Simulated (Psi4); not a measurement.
Run report: SiClOF₂, single-point calculation (part 1 of 2)

System: SiClOF₂, multiplicity 2, SMILES [O][Si](F)(F)Cl.
Method: BP86/def2-SVP, UKS (Psi4 1.11).

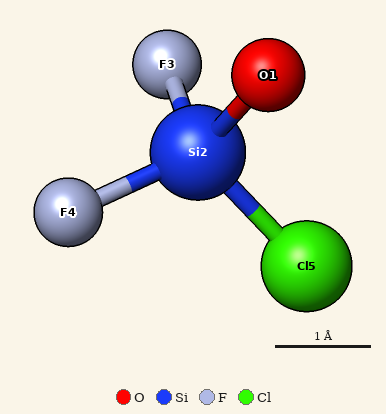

The structure (ball-and-stick view, seen at a tilt; atoms are numbered from 1 in the order of the input).

**Input (calc.inp)**
```
memory 1.6 GB

molecule {
  0 2
  O     -0.342023     0.270845     1.510135
  Si    -0.097923     0.129945    -0.106665
  F     -0.543523    -1.271155    -0.654965
  F      1.412777     0.296545    -0.496165
  Cl    -1.055100     1.388700    -0.742800
  units angstrom
  symmetry c1
}

set basis def2-SVP
set reference uks

set reference uhf
set stability_analysis follow
set max_attempts 5
energy('scf')
set reference uks
set stability_analysis none
set guess read
set guess_mix false

energy('bp86')
```

Launch command:
```bash
psi4 -n 1 calc.inp calc.out
```

**Output**
```
Psi4 1.11 release

   => Loading Basis Set <=

    Name: DEF2-SVP
    Role: ORBITAL
    Keyword: BASIS

         ---------------------------------------------------------
                                   SCF
                              UHF Reference
                        1 Threads,   1525 MiB Core
         ---------------------------------------------------------

  ==> Geometry <==

    Molecular point group: c1
    Full point group: C1

    Geometry (in Angstrom), charge = 0, multiplicity = 2:

       Center              X                  Y                   Z               Mass
    ------------   -----------------  -----------------  -----------------  -----------------
         O           -0.097521349611    -0.054224514306     1.738241245198    15.994914619570
         SI           0.146578650389    -0.195124514306     0.121441245198    27.976926534650
         F           -0.299021349611    -1.596224514306    -0.426858754802    18.998403162730
         F            1.657278650389    -0.028524514306    -0.268058754802    18.998403162730
         CL          -0.810598349611     1.063630485694    -0.514693754802    34.968852682000

  Running in c1 symmetry.

  Rotational constants: A =      0.13997  B =      0.09973  C =      0.09940 [cm^-1]
  Rotational constants: A =   4196.21360  B =   2989.72204  C =   2979.90551 [MHz]
  Nuclear repulsion =  327.922832732328629

  Charge       = 0
  Multiplicity = 2
  Electrons    = 57
  Nalpha       = 29
  Nbeta        = 28

  ==> Algorithm <==

  SCF Algorithm Type is DF.
  DIIS enabled.
  MOM disabled.
  Fractional occupation disabled.
  Guess Type is SAD.
  Energy threshold   = 1.00e-06
  Density threshold  = 1.00e-06
  Integral threshold = 1.00e-12

  ==> Primary Basis <==

  Basis Set: DEF2-SVP
    Blend: DEF2-SVP
    Number of shells: 34
    Number of basis functions: 78
    Number of Cartesian functions: 83
    Spherical Harmonics?: true
    Max angular momentum: 2

   => Loading Basis Set <=

    Name: (DEF2-SVP AUX)
    Role: JKFIT
    Keyword: DF_BASIS_SCF

  ==> Integral Setup <==

  DFHelper Memory: AOs need 0.025 GiB; user supplied 1.118 GiB.
  SCF_SUBTYPE=INCORE selected. In-core MEM_DF algorithm will be used.
  Using in-core AOs.

  ==> MemDFJK: Density-Fitted J/K Matrices <==

    J tasked:                   Yes
    K tasked:                   Yes
    wK tasked:                   No
    Memory [MiB]:              1144
    Algorithm:                 Core
    Schwarz Cutoff:           1E-12
    Mask sparsity (%):       1.3807
    Fitting Condition:        1E-10

   => Auxiliary Basis Set <=

  Basis Set: (DEF2-SVP AUX)
    Blend: DEF2-UNIVERSAL-JKFIT
    Number of shells: 151
    Number of basis functions: 487
    Number of Cartesian functions: 589
    Spherical Harmonics?: true
    Max angular momentum: 4

  Minimum eigenvalue in the overlap matrix is 1.4734076201E-02.
  Reciprocal condition number of the overlap matrix is 3.9434070387E-03.
    Using symmetric orthogonalization.

  ==> Pre-Iterations <==

  SCF Guess: Superposition of Atomic Densities via on-the-fly atomic UHF (no occupation information).

   -------------------------
    Irrep   Nso     Nmo
   -------------------------
     A         78      78
   -------------------------
    Total      78      78
   -------------------------

  ==> Iterations <==

                           Total Energy        Delta E     RMS |[F,P]|

   @DF-UHF iter SAD: -1021.34059818853802   -1.02134e+03   0.00000e+00
   @DF-UHF iter   1: -1021.56992141230080   -2.29323e-01   7.48866e-03 DIIS/ADIIS
   @DF-UHF iter   2: -1021.70666787248376   -1.36746e-01   5.80291e-03 DIIS/ADIIS
   @DF-UHF iter   3: -1021.78990642136046   -8.32385e-02   1.11295e-03 DIIS/ADIIS
   @DF-UHF iter   4: -1021.80348720372660   -1.35808e-02   4.18668e-04 DIIS/ADIIS
   @DF-UHF iter   5: -1021.80589936579713   -2.41216e-03   2.26612e-04 DIIS/ADIIS
   @DF-UHF iter   6: -1021.80664140829322   -7.42042e-04   1.54936e-04 DIIS/ADIIS
   @DF-UHF iter   7: -1021.80717365231158   -5.32244e-04   1.14976e-04 DIIS/ADIIS
   @DF-UHF iter   8: -1021.80754796785652   -3.74316e-04   8.68880e-05 DIIS
   @DF-UHF iter   9: -1021.80789428195851   -3.46314e-04   5.01208e-05 DIIS
   @DF-UHF iter  10: -1021.80799139285273   -9.71109e-05   1.76587e-05 DIIS
   @DF-UHF iter  11: -1021.80799817359070   -6.78074e-06   4.80763e-06 DIIS
   @DF-UHF iter  12: -1021.80799844741830   -2.73828e-07   1.26082e-06 DIIS
   @DF-UHF iter  13: -1021.80799845938623   -1.19679e-08   4.30114e-07 DIIS
  Energy and wave function converged.

    Wavefunction stable under totally symmetric rotations.
    Lowest totally symmetric eigenvalue: 0.008882
    Lowest UHF->UHF stability eigenvalues:
       A 0.008882

    Stability analysis over.

  ==> Post-Iterations <==

   @Spin Contamination Metric:   5.113336444E-03
   @S^2 Expected:                7.500000000E-01
   @S^2 Observed:                7.551133364E-01
   @S   Expected:                5.000000000E-01
   @S   Observed:                5.000000000E-01

    Orbital Energies [Eh]
    ---------------------

    Alpha Occupied:

       1A   -104.839455     2A    -68.896855     3A    -26.310723
       4A    -26.310666     5A    -20.643478     6A    -10.618178
       7A     -8.093572     8A     -8.089221     9A     -8.088442
      10A     -6.265213    11A     -4.381307    12A     -4.375662
      13A     -4.374908    14A     -1.613910    15A     -1.589834
      16A     -1.387308    17A     -1.222418    18A     -0.813513
      19A     -0.753573    20A     -0.737782    21A     -0.726335
      22A     -0.705234    23A     -0.691284    24A     -0.671233
      25A     -0.650555    26A     -0.619465    27A     -0.593179
      28A     -0.546979    29A     -0.545192

    Alpha Virtual:

      30A      0.184992    31A      0.258773    32A      0.259949
      33A      0.275099    34A      0.398975    35A      0.496322
      36A      0.497521    37A      0.537908    38A      0.658138
      39A      0.669699    40A      0.735065    41A      0.785265
      42A      0.903353    43A      0.913468    44A      1.016801
      45A      1.058267    46A      1.068941    47A      1.111911
      48A      1.218782    49A      1.241491    50A      1.259046
      51A      1.293523    52A      1.294663    53A      1.333359
      54A      1.451015    55A      1.507069    56A      1.526312
      57A      1.531144    58A      1.645140    59A      1.645479
      60A      1.736078    61A      1.808861    62A      1.960656
      63A      2.085668    64A      2.871403    65A      2.875354
      66A      2.985380    67A      3.017851    68A      3.368991
      69A      3.404529    70A      3.409504    71A      3.432434
      72A      3.433482    73A      3.475555    74A      3.554881
      75A      3.601359    76A      3.689589    77A      3.927154
      78A      4.009572

    Beta Occupied:

       1A   -104.838863     2A    -68.897289     3A    -26.310734
       4A    -26.310676     5A    -20.604011     6A    -10.617538
       7A     -8.092793     8A     -8.088114     9A     -8.087429
      10A     -6.265869    11A     -4.381747    12A     -4.376069
      13A     -4.375999    14A     -1.613672    15A     -1.589882
      16A     -1.256930    17A     -1.195394    18A     -0.810034
      19A     -0.753267    20A     -0.726659    21A     -0.719799
      22A     -0.690042    23A     -0.670613    24A     -0.659916
      25A     -0.597201    26A     -0.565308    27A     -0.548456
      28A     -0.529383

    Beta Virtual:

      29A      0.044645    30A      0.192255    31A      0.262408
      32A      0.266829    33A      0.313441    34A      0.406061
      35A      0.497418    36A      0.505403    37A      0.542665
      38A      0.657717    39A      0.680720    40A      0.740325
      41A      0.786597    42A      0.912870    43A      0.915331
      44A      1.037271    45A      1.070440    46A      1.087211
      47A      1.113786    48A      1.256321    49A      1.257858
      50A      1.285928    51A      1.298130    52A      1.329038
      53A      1.395356    54A      1.473144    55A      1.507931
      56A      1.526608    57A      1.540950    58A      1.645736
      59A      1.654872    60A      1.743705    61A      1.812198
      62A      1.961274    63A      2.087267    64A      2.986510
      65A      2.992329    66A      3.036526    67A      3.091676
      68A      3.385970    69A      3.404730    70A      3.409598
      71A      3.433560    72A      3.433885    73A      3.496487
      74A      3.562421    75A      3.602422    76A      3.691775
      77A      3.927999    78A      4.009899

    Final Occupation by Irrep:
              A
    DOCC [    28 ]
    SOCC [     1 ]
    NA   [    29 ]
    NB   [    28 ]

  @DF-UHF Final Energy: -1021.80799845938623

   => Energetics <=

    Nuclear Repulsion Energy =            327.9228327323286294
    One-Electron Energy =               -2070.1325411494644868
    Two-Electron Energy =                 720.4017099577497447
    Total Energy =                      -1021.8079984593862264

  UHF NO Occupations:
  HONO-2 :   27  A 1.9995112
  HONO-1 :   28  A 1.9985631
  HONO-0 :   29  A 1.0000000
  LUNO+0 :   30  A 0.0014369
  LUNO+1 :   31  A 0.0004888
  LUNO+2 :   32  A 0.0003193
  LUNO+3 :   33  A 0.0003043

Computation Completed

Properties will be evaluated at   0.000000,   0.000000,   0.000000 [a0]

Properties computed using the SCF density matrix

 Multipole Moments:

 ------------------------------------------------------------------------------------
     Multipole            Electronic (a.u.)      Nuclear  (a.u.)        Total (a.u.)
 ------------------------------------------------------------------------------------

 L = 1.  Multiply by 2.5417464519 to convert [e a0] to [Debye]
 Dipole X            :          0.2110359           -0.5365422           -0.3255064
 Dipole Y            :         -0.1174278            0.5545169            0.4370890
 Dipole Z            :         -1.4373159            1.1377209           -0.2995950
 Magnitude           :                                                    0.6218990

 ------------------------------------------------------------------------------------

	total time  =          3 seconds =       0.05 minutes

   => Loading Basis Set <=

    Name: DEF2-SVP
    Role: ORBITAL
    Keyword: BASIS

         ---------------------------------------------------------
                                   SCF
                              UKS Reference
                        1 Threads,   1525 MiB Core
         ---------------------------------------------------------

  ==> Geometry <==

    Molecular point group: c1
    Full point group: C1

    Geometry (in Angstrom), charge = 0, multiplicity = 2:
```

Timing: the Psi4 run behind this (5 atoms in its input) needed 6.9 s of wall time on one thread of AMD EPYC 7R43 (Zen 3). The host was shared with other jobs.
